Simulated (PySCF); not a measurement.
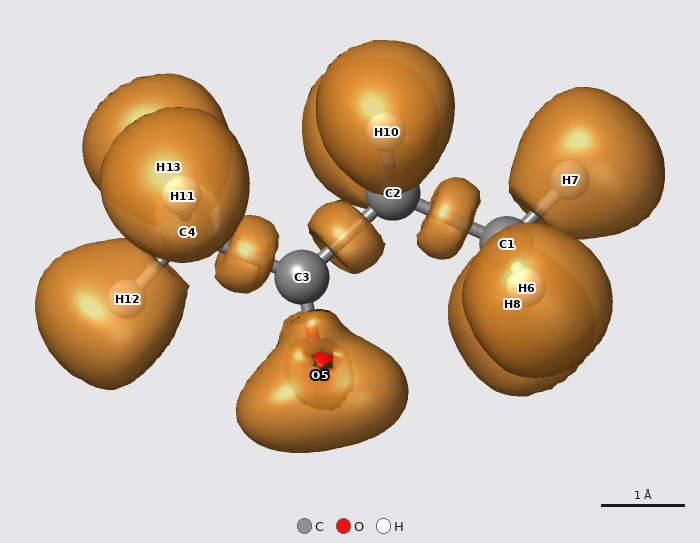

Figure. C4H8O. Isosurface of the ELF at 0.75 (orange), seen across its widest extent. Only the valence region is drawn (cores and ρ < 0.01 e/Å³ removed).

Geometry: PBE0-D3(BJ)/def2-SVP.

These are results of WP04/pcSseg-1, SCF density, in a chloroform solvent model, non-relativistic (PySCF 2.14.0), not measurements.

The calculation's input:

```
{"job": {"xc": "WP04", "basis": "pcSseg-1", "solvent": "chloroform", "kind": "nmr", "pop": true}, "charge": 0, "multiplicity": 1}
C     -1.832218     0.050148    -0.525331
C     -0.506698     0.514144     0.042409
C      0.543880    -0.576449     0.095952
C      1.930797    -0.154824     0.518667
O      0.286568    -1.720753    -0.192177
H     -1.714826    -0.301769    -1.560728
H     -2.573813     0.861973    -0.517874
H     -2.231084    -0.793387     0.055691
H     -0.623081     0.899562     1.072544
H     -0.089461     1.364063    -0.527122
H      2.393878     0.435265    -0.289637
H      2.547075    -1.042294     0.709639
H      1.902272     0.489617     1.410627
```

Launched as:

```sh
OMP_NUM_THREADS=1 python ens_run.py task.json out
```

Q: What do the ELF domains correspond to?

A: The ELF exceeds this value in three regions between bonded C–C atoms (shared pairs), eight regions around hydrogen nuclei and one region on O in which the atom's valence shell and bonds are merged.

Values along some short contacts:
C–O (1.21 Å): the ELF peaks at about 0.85 between the atoms; a short, multiple covalent bond. C–C (1.51 Å): the ELF peaks at about 0.95 between the atoms, as expected for a covalent bond.

The WP04/pcSseg-1 NMR shielding run behind this (13 atoms in its input) took 14 s of wall time on one thread of Arm Neoverse V2, with a peak memory of 0.71 GiB. The host was shared with other jobs, which can slow a run.
